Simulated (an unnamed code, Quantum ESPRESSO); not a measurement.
# From contact to tunnelling: vacuum gaps between two Ta(100) faces, part 4 of 5

Wanted: T at the Fermi level along a series, and its decay constant, for vacuum gaps between two Ta(100) faces.

Quantum ESPRESSO 7.5; plane-wave DFT, PBE, JTH PAW pseudopotentials; cross-check by the unnamed code with PAW datasets.

So far. Step 6 (The open system, 4.5 Å): T goes from 0.567 to 0.293, a factor of 1.9. Step 7 (The same in the unnamed code, 4.5 Å): the unnamed code finds T = 0.295 against pwcond's 0.293.

**8. Self-consistent run, 5.5 Å**

Level of this step: plane-wave DFT, PBE, JTH PAW pseudopotentials (Quantum ESPRESSO 7.5).

Contents of j2.scf.in:

```
&control
  prefix = 'j2.scf'
  outdir = './out'
  pseudo_dir = './pseudo'
  calculation = 'scf'
  tprnfor = .true.
/
&system
  ibrav = 0
  nat = 20
  ntyp = 1
  ecutwfc = 45
  ecutrho = 360
  occupations = 'smearing'
  smearing = 'mv'
  degauss = 0.01
/
&electrons
  conv_thr = 1e-07
  mixing_beta = 0.25
  electron_maxstep = 120
  mixing_mode = 'local-TF'
/
ATOMIC_SPECIES
  Ta  180.9479  Ta.GGA_PBE-JTH.UPF
CELL_PARAMETERS angstrom
  3.32000000000000 0.00000000000000 0.00000000000000
  0.00000000000000 3.32000000000000 0.00000000000000
  0.00000000000000 0.00000000000000 37.03999999999999
ATOMIC_POSITIONS crystal
  Ta  0.000000000000 0.000000000000 0.000000000000
  Ta  0.500000000000 0.500000000000 0.044816414687
  Ta  0.000000000000 0.000000000000 0.089632829374
  Ta  0.500000000000 0.500000000000 0.134449244060
  Ta  0.000000000000 0.000000000000 0.179265658747
  Ta  0.500000000000 0.500000000000 0.224082073434
  Ta  0.000000000000 0.000000000000 0.268898488121
  Ta  0.500000000000 0.500000000000 0.313714902808
  Ta  0.000000000000 0.000000000000 0.358531317495
  Ta  0.500000000000 0.500000000000 0.403347732181
  Ta  0.000000000000 0.000000000000 0.551835853132
  Ta  0.500000000000 0.500000000000 0.596652267819
  Ta  0.000000000000 0.000000000000 0.641468682505
  Ta  0.500000000000 0.500000000000 0.686285097192
  Ta  0.000000000000 0.000000000000 0.731101511879
  Ta  0.500000000000 0.500000000000 0.775917926566
  Ta  0.000000000000 0.000000000000 0.820734341253
  Ta  0.500000000000 0.500000000000 0.865550755940
  Ta  0.000000000000 0.000000000000 0.910367170626
  Ta  0.500000000000 0.500000000000 0.955183585313
K_POINTS automatic
  7 7 1 0 0 0
```

The run is started by

```console
$ OMP_NUM_THREADS=1 mpirun -n 4 pw.x -nk 2 -in j2.scf.in > j2.scf.out
```

Numbers of over 12 decimals in the logs are rounded to 6 here.

What it wrote:

```text
[banner, memory and clock lines left out]
Program PWSCF v.7.5 starts
[...]
Message from routine setup:
[...]
number of electrons       =       260.00
     number of Kohn-Sham states=          156
     kinetic-energy cutoff     =      45.0000  Ry
     charge density cutoff     =     360.0000  Ry
[...]
number of k points=    10  Marzari-Vanderbilt smearing, width (Ry)=  0.0100
[...]
Dense  grid:   317555 G-vectors     FFT dimensions: (  40,  40, 432)
[...]
Starting wfcs are  360 randomized atomic wfcs
[...]
estimated scf accuracy    <      41.44087619 Ry
[...]
estimated scf accuracy    <      17.44375232 Ry
[...]
estimated scf accuracy    <       2.06955445 Ry
[...]
estimated scf accuracy    <       0.77415975 Ry
[...]
estimated scf accuracy    <       6.71973734 Ry
[...]
estimated scf accuracy    <       1.58267274 Ry
[...]
estimated scf accuracy    <       0.01233044 Ry
[...]
estimated scf accuracy    <       0.00875653 Ry
[...]
estimated scf accuracy    <       0.02095366 Ry
[...]
estimated scf accuracy    <       0.01634824 Ry
[...]
estimated scf accuracy    <       0.00265223 Ry
[...]
estimated scf accuracy    <       0.00330546 Ry
[...]
estimated scf accuracy    <       0.00005716 Ry
[...]
estimated scf accuracy    <       0.00000795 Ry
[...]
estimated scf accuracy    <       0.00000535 Ry
[...]
estimated scf accuracy    <       0.00000179 Ry
[...]
estimated scf accuracy    <       0.00000045 Ry
[...]
the Fermi energy is    15.8519 ev
!    total energy              =  -14542.43919750 Ry
[...]
estimated scf accuracy    <       0.00000003 Ry
     smearing contrib. (-TS)   =       0.00247283 Ry
     internal energy E=F+TS    =  -14542.44167032 Ry
[...]
one-electron contribution =   -2990.51925847 Ry
     hartree contribution      =    1662.35899608 Ry
     xc contribution           =    -543.88299589 Ry
     ewald contribution        =    -571.70274299 Ry
[...]
convergence has been achieved in  18 iterations
[...]
Total force =     0.096232     Total SCF correction =     0.000753
[...]
```

Numbers from this step:

```
free energy  : -197859.9650 eV
Fermi energy : 15.85 eV
```

**9. Transmission with pwcond.x, 5.5 Å**

Contents of j2.cond.in:

```
&inputcond
  outdir = './out'
  prefixt = 'j2.scf'
  tran_file = 'j2.cond.dat'
  bdl = 2.0000000000
  bds = 11.1566265060
  ikind = 1
  ewind = 4.0
  epsproj = 1e-05
  nz1 = 7
  energy0 = 0.4
  denergy = -0.4
/
15
  0.00000000 0.00000000 0.01562500
  0.00000000 0.12500000 0.06250000
  0.00000000 0.25000000 0.06250000
  0.00000000 0.37500000 0.06250000
  0.00000000 0.50000000 0.03125000
  0.12500000 0.12500000 0.06250000
  0.12500000 0.25000000 0.12500000
  0.12500000 0.37500000 0.12500000
  0.12500000 0.50000000 0.06250000
  0.25000000 0.25000000 0.06250000
  0.25000000 0.37500000 0.12500000
  0.25000000 0.50000000 0.06250000
  0.37500000 0.37500000 0.06250000
  0.37500000 0.50000000 0.06250000
  0.50000000 0.50000000 0.01562500
3
```

The run is started by

```console
$ OMP_NUM_THREADS=1 mpirun -n 4 pwcond.x -in j2.cond.in > j2.cond.out
```

What it wrote:

```text
[banner, memory and clock lines left out]
Program PWCOND v.7.5 starts
[citation notice left out]

[...]
./out/j2.scf.save/
     file Ta.GGA_PBE-JTH.UPF: wavefunction(s)  5S 6S 5P 6P 5D 0D renormalized

     IMPORTANT: XC functional enforced from input :
     Exchange-correlation= PBE
                           (   1   4   3   4   0   0   0)
     Any further DFT definition will be discarded
     Please, verify this is what you really want

     Reading collected, re-writing distributed wavefunctions

===== INPUT FILE containing all the regions =====

[...]
0.3015688   0.0000464  -0.4000000
 Left moving states:
   k1(2pi/a)   k2(2pi/a)   E-Ef (eV)
  -0.3015688   0.0000464  -0.4000000
  -0.3015688   0.0000464  -0.4000000

 to transmit
 Band j to band i transmissions and reflections:
    j         i     |T_ij|^2    |R_ij|^2

    1 -->     1     0.00083     0.45963
    1 -->     2     0.00000     0.53955
   Total T_j, R_j =    0.00083  0.99917

    2 -->     1     0.00000     0.53955
    2 -->     2     0.00083     0.45963
   Total T_j, R_j =    0.00083  0.99917

E-Ef(ev), T(x2 spins) =   -0.4000000   0.0033171
   T_tot     0.40000      0.49658E+00
   T_tot     0.00000      0.21339E+00
   T_tot    -0.40000      0.21943E+00

[...]
```

Read from the output:

* transmission at the Fermi level, one spin: 0.1067
* conductance: 0.1067 G₀

Per spin; mean over the k mesh across the current. The transmission, zone mean by energy, zero at the Fermi level:

| energy (eV) | transmission, zone mean |
| --- | --- |
| -0.400 | 0.110 |
| 0.000 | 0.107 |
| 0.400 | 0.248 |

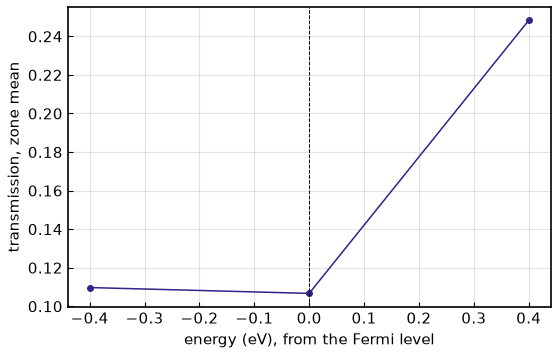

Transmission, zone mean, plotted against energy.

At 0.000 eV; k in fractions of b1, b2. Transmission by k point:

| k1 | k2 | weight | t | channels |
| --- | --- | --- | --- | --- |
| 0 | 0 | 0.01562 | 5.40e-6 | 1 |
| 0 | 0.125 | 0.0625 | 0.06655 | 1 |
| 0 | 0.25 | 0.0625 | 0.297 | 3 |
| 0 | 0.375 | 0.0625 | 0.06589 | 5 |
| 0 | 0.5 | 0.03125 | 0.1504 | 4 |
| 0.125 | 0.125 | 0.0625 | 0.7745 | 3 |
| 0.125 | 0.25 | 0.125 | 0.07494 | 3 |
| 0.125 | 0.375 | 0.125 | 0.1035 | 4 |
| 0.125 | 0.5 | 0.0625 | 0.0603 | 4 |
| 0.25 | 0.25 | 0.0625 | 6.37e-4 | 1 |
| 0.25 | 0.375 | 0.125 | 1.20e-6 | 1 |
| 0.25 | 0.5 | 0.0625 | 0.003771 | 2 |
| 0.375 | 0.375 | 0.0625 | 0.0036 | 2 |
| 0.375 | 0.5 | 0.0625 | 0.002322 | 2 |
| 0.5 | 0.5 | 0.01562 | 0.001809 | 2 |

The run is unpolarised; a magnetic state was not tried, may lie lower and would change T.

T goes from 0.293 to 0.107, a factor of 2.7.

**10. The same in the unnamed code, 5.5 Å**

Level of this step: plane-wave DFT, PBE, unnamed-code PAW (unnamed code).

Contents of input.yaml:

```yaml
crystal:
  lattice:
    - [3.32, 0.0, 0.0]
    - [0.0, 3.32, 0.0]
    - [0.0, 0.0, 37.04]
  atoms:
    - { symbol: Ta, position: [0.0, 0.0, 0.0] }
    - { symbol: Ta, position: [0.5, 0.5, 0.0448164147] }
    - { symbol: Ta, position: [0.0, 0.0, 0.0896328294] }
    - { symbol: Ta, position: [0.5, 0.5, 0.1344492441] }
    - { symbol: Ta, position: [0.0, 0.0, 0.1792656587] }
    - { symbol: Ta, position: [0.5, 0.5, 0.2240820734] }
    - { symbol: Ta, position: [0.0, 0.0, 0.2688984881] }
    - { symbol: Ta, position: [0.5, 0.5, 0.3137149028] }
    - { symbol: Ta, position: [0.0, 0.0, 0.3585313175] }
    - { symbol: Ta, position: [0.5, 0.5, 0.4033477322] }
    - { symbol: Ta, position: [0.0, 0.0, 0.5518358531] }
    - { symbol: Ta, position: [0.5, 0.5, 0.5966522678] }
    - { symbol: Ta, position: [0.0, 0.0, 0.6414686825] }
    - { symbol: Ta, position: [0.5, 0.5, 0.6862850972] }
    - { symbol: Ta, position: [0.0, 0.0, 0.7311015119] }
    - { symbol: Ta, position: [0.5, 0.5, 0.7759179266] }
    - { symbol: Ta, position: [0.0, 0.0, 0.8207343413] }
    - { symbol: Ta, position: [0.5, 0.5, 0.8655507559] }
    - { symbol: Ta, position: [0.0, 0.0, 0.9103671706] }
    - { symbol: Ta, position: [0.5, 0.5, 0.9551835853] }
kpoints:
  mp_grid: { grid: [7, 7, 1] }
hamiltonian:
  xc: pbe
scf:
  occupations: { method: fermi_dirac, width: 0.1 }
  convergence: { dr2_threshold: 1.0e-08 }
output:
  transmission: { leads: [[0, 2]], e_range: [-0.4, 0.4], de: 0.4, kmesh: [8, 8] }
  write_potential: true
  write_density: true
  volumetric_format: npy
```

The run is started by

```console
$ dft run input.yaml --threads 4 --pin off --max-ram 16384MiB --backend cpu --events-out ev --progress --plain --runs-dir out
```

What it wrote:

```text
[...]
Crystal: 20 atoms, lattice volume = 408.270 Å³
Basis set: ecut = 420 eV, 8027 PW (Γ)
Bands: 156, of which v1, the nominal top of the filled ones, is band 130 counted from 1 (129 counted from 0)
Symmetry: 16 space group operations
[...]
k-points: 10 of 49
[...]
k-point 9: bands = [... 126 lower, 15.4731, 15.7563, 15.7953, 16.0527, 16.1651, 16.3615, 16.5140, 16.6447, ... 22 higher]
--- Transmission ---
  basis      : 97 plane waves across, 65 finite elements along
  points     : 15, standing for a mesh of 8 x 8
[...]
channels       : 2.609375e0 a spin
[...]
junction   : crystal 0 to crystal 0, -0.13 to 33.59 Å
    transmission   : 1.058671e-1 a spin
[...]
[key lines of the parts left out:]
SCF converged after 9 iterations
Free energy (F): -198641.783613 eV
Fermi energy:    16.167617 eV
```

It took 28 s on 4 threads; peak memory 1.6 GiB; 1.8 min of CPU time.

Read from the output:

```
free energy                                  : -198641.7836 eV
energy at zero smearing                      : -198641.3647 eV
smearing term TS                             : 0.8378 eV
Fermi energy                                 : 16.17 eV
transmission at the Fermi level, one spin    : 0.1059
step of the lead's Hamiltonian over a period : 2.8 meV
```

Per spin; mean over the k mesh across the current. The transmission, zone mean by energy, zero at the Fermi level:

| energy (eV) | transmission, zone mean |
| --- | --- |
| -0.400 | 0.102 |
| 0.000 | 0.106 |
| 0.400 | 0.241 |

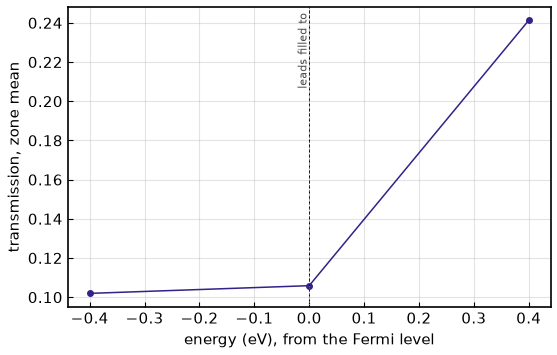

Transmission, zone mean against energy.

The unnamed code finds T = 0.106 against pwcond's 0.107.

**11. Self-consistent run, 6.5 Å**

Level of this step: plane-wave DFT, PBE, JTH PAW pseudopotentials (Quantum ESPRESSO 7.5).

Contents of j3.scf.in:

```
&control
  prefix = 'j3.scf'
  outdir = './out'
  pseudo_dir = './pseudo'
  calculation = 'scf'
  tprnfor = .true.
/
&system
  ibrav = 0
  nat = 20
  ntyp = 1
  ecutwfc = 45
  ecutrho = 360
  occupations = 'smearing'
  smearing = 'mv'
  degauss = 0.01
/
&electrons
  conv_thr = 1e-07
  mixing_beta = 0.25
  electron_maxstep = 120
  mixing_mode = 'local-TF'
/
ATOMIC_SPECIES
  Ta  180.9479  Ta.GGA_PBE-JTH.UPF
CELL_PARAMETERS angstrom
  3.32000000000000 0.00000000000000 0.00000000000000
  0.00000000000000 3.32000000000000 0.00000000000000
  0.00000000000000 0.00000000000000 38.03999999999999
ATOMIC_POSITIONS crystal
  Ta  0.000000000000 0.000000000000 0.000000000000
  Ta  0.500000000000 0.500000000000 0.043638275499
  Ta  0.000000000000 0.000000000000 0.087276550999
  Ta  0.500000000000 0.500000000000 0.130914826498
  Ta  0.000000000000 0.000000000000 0.174553101998
  Ta  0.500000000000 0.500000000000 0.218191377497
  Ta  0.000000000000 0.000000000000 0.261829652997
  Ta  0.500000000000 0.500000000000 0.305467928496
  Ta  0.000000000000 0.000000000000 0.349106203996
  Ta  0.500000000000 0.500000000000 0.392744479495
  Ta  0.000000000000 0.000000000000 0.563617245005
  Ta  0.500000000000 0.500000000000 0.607255520505
  Ta  0.000000000000 0.000000000000 0.650893796004
  Ta  0.500000000000 0.500000000000 0.694532071504
  Ta  0.000000000000 0.000000000000 0.738170347003
  Ta  0.500000000000 0.500000000000 0.781808622503
  Ta  0.000000000000 0.000000000000 0.825446898002
  Ta  0.500000000000 0.500000000000 0.869085173502
  Ta  0.000000000000 0.000000000000 0.912723449001
  Ta  0.500000000000 0.500000000000 0.956361724501
K_POINTS automatic
  7 7 1 0 0 0
```

The run is started by

```console
$ OMP_NUM_THREADS=1 mpirun -n 4 pw.x -nk 2 -in j3.scf.in > j3.scf.out
```

What it wrote:

```text
[banner, memory and clock lines left out]
Program PWSCF v.7.5 starts
[...]
Message from routine setup:
[...]
number of electrons       =       260.00
     number of Kohn-Sham states=          156
     kinetic-energy cutoff     =      45.0000  Ry
     charge density cutoff     =     360.0000  Ry
[...]
number of k points=    10  Marzari-Vanderbilt smearing, width (Ry)=  0.0100
[...]
Dense  grid:   326111 G-vectors     FFT dimensions: (  40,  40, 450)
[...]
Starting wfcs are  360 randomized atomic wfcs
[...]
estimated scf accuracy    <      41.48682340 Ry
[...]
estimated scf accuracy    <      17.52308451 Ry
[...]
estimated scf accuracy    <       2.29258474 Ry
[...]
estimated scf accuracy    <       0.89412815 Ry
[...]
estimated scf accuracy    <       8.53386724 Ry
[...]
estimated scf accuracy    <       3.33676907 Ry
[...]
estimated scf accuracy    <       0.20042719 Ry
[...]
estimated scf accuracy    <       0.01505269 Ry
[...]
estimated scf accuracy    <       0.01343035 Ry
[...]
estimated scf accuracy    <       0.02405855 Ry
[...]
estimated scf accuracy    <       0.00562003 Ry
[...]
estimated scf accuracy    <       0.00427014 Ry
[...]
estimated scf accuracy    <       0.00025723 Ry
[...]
estimated scf accuracy    <       0.00007175 Ry
[...]
estimated scf accuracy    <       0.00001591 Ry
[...]
estimated scf accuracy    <       0.00000377 Ry
[...]
estimated scf accuracy    <       0.00000051 Ry
[...]
the Fermi energy is    15.3352 ev
!    total energy              =  -14542.43338791 Ry
[...]
estimated scf accuracy    <       0.00000010 Ry
     smearing contrib. (-TS)   =       0.00247788 Ry
     internal energy E=F+TS    =  -14542.43586579 Ry
[...]
one-electron contribution =   -4473.84875317 Ry
     hartree contribution      =    2399.11605842 Ry
     xc contribution           =    -543.88545616 Ry
     ewald contribution        =     174.87750838 Ry
[...]
convergence has been achieved in  18 iterations
[...]
Total force =     0.101154     Total SCF correction =     0.001412
[...]
```

Numbers from this step:

- free energy: -197859.8859 eV
- Fermi energy: 15.34 eV

(Part 4 of 5 ends here.)

[Logs are printed without paths, hosts, clocks, repeated set-up lines and the standing remarks that a program may print on its own settings, such as how far it seeks lower states.]

[Hosts, paths, dates, database ids (printed as entryN), source tags and the programs' standing remarks are cut or masked in the printed files.]

[Maps of the electrostatic potential energy from the unnamed code leave out the sawtooth potential of an applied field or a dipole correction, so their vacuum need not be flat; planar profiles and work functions include it.]
